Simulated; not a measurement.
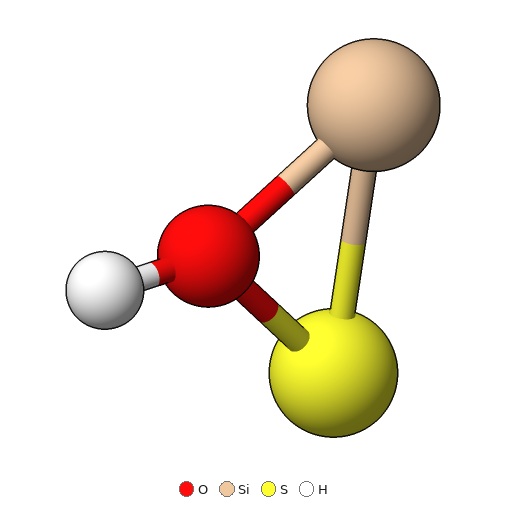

The picture shows the input geometry.

The calculation was set up as follows.

```yaml
crystal:
  periodic: [false, false, false]
  atoms:
    - {symbol: O, position_ang: [0.539480, 0.341673, 0.969862]}
    - {symbol: Si, position_ang: [0.441767, 0.250748, -0.760182]}
    - {symbol: S, position_ang: [0.054884, -1.308684, 0.749781]}
    - {symbol: H, position_ang: [0.759079, 0.835586, 1.775298]}
basis:
  gaussian: {orbitals: def2-SVPD}
total_charge: -1
hamiltonian: {xc: pbe, dispersion: d4}
relax: {f_tol: 0.03, max_steps: 250}
```

Command:

```sh
dft run in.yaml --threads 2 --pin off --events-out ev --progress --plain --max-ram 4352MiB
```

Output (its end):

```
mean field -20761.61807931 eV, -762.9753916845 hartree, gradient 9.7e-6 eV, S^2 0.000000; 1 other end points of the search recorded, 0 dependent functions left out
the calculation of the forces begins
reference -20761.61811274 eV, -762.9753929129 hartree; 20, 20 occupied and 62, 62 virtual orbitals, 747 factors
Total energy: -20761.72208532 eV, -762.9792138350 hartree
Atom 0 at     0.655270     1.184053     0.943535 Å, force    -0.001402    -0.004120     0.003379 eV/Å
Atom 1 at     0.275708     0.109355    -0.400458 Å, force     0.000240     0.000471    -0.003815 eV/Å
Atom 2 at     0.154898    -1.786602     0.452548 Å, force    -0.000032     0.001558     0.001494 eV/Å
Atom 3 at     0.709334     0.612517     1.739134 Å, force     0.001194     0.002091    -0.001059 eV/Å
Dipole moment:     0.065010     0.224687     0.198484 e Å
```

Timing: the run behind this (4 atoms in its input) took 14 s on 2 threads of Arm Neoverse V2. The host was shared with other jobs. The program was a development build.
